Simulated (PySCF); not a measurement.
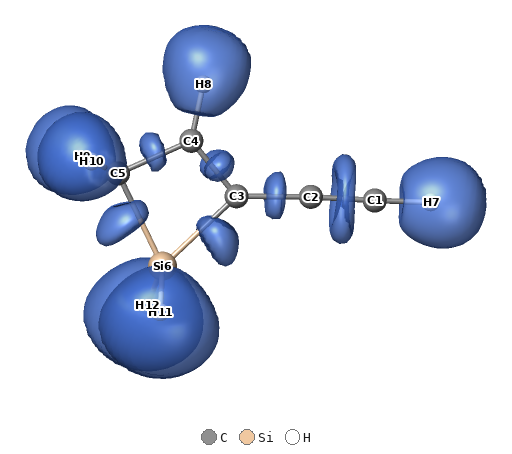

*C5H6Si. Isosurface of the ELF at 0.85 (blue), seen at a tilt. Core shells and regions of very low density are left out.*

Geometry: GFN2-xTB.

Level of theory: PBE0/pcSseg-1, SCF density, gas phase, non-relativistic in PySCF 2.14.0.

Input

```
{"job": {"kind": "nmr", "xc": "PBE0", "basis": "pcSseg-1"}, "charge": 0, "multiplicity": 1}
C      3.068174     0.363783     0.380650
C      1.873301     0.265509     0.277756
C      0.496489     0.104694     0.108435
C     -0.527229     0.699416     0.748068
C     -1.772995     0.123432     0.134069
Si    -0.638368    -0.939642    -1.007363
H      4.106355     0.466456     0.488631
H     -0.496127     1.436194     1.537352
H     -2.401509     0.876153    -0.342554
H     -2.398304    -0.405676     0.853668
H     -0.652521    -2.382385    -0.773886
H     -0.656067    -0.608621    -2.430852
```

Command:

```sh
OMP_NUM_THREADS=1 python probes_run.py task.json out
```

### Describe the localisation domains.

At this value the surface marks out four regions between bonded C–C atoms (shared pairs), two regions between bonded C–Si atoms (shared pairs) and six regions around hydrogen nuclei.

Values along some short contacts:
C–C (1.20 Å): the ELF peaks at about 0.85 between the atoms (a multiple bond). C–Si (1.90 Å): the ELF peaks at about 0.95 between the atoms; a shared electron pair.

Time and hardware: the PBE0/pcSseg-1 NMR shielding run behind this (12 atoms in its input) took 32 s of wall time on one thread of Arm Neoverse N1, with a peak memory of 0.67 GiB. The host was shared with other jobs, which can slow a run.
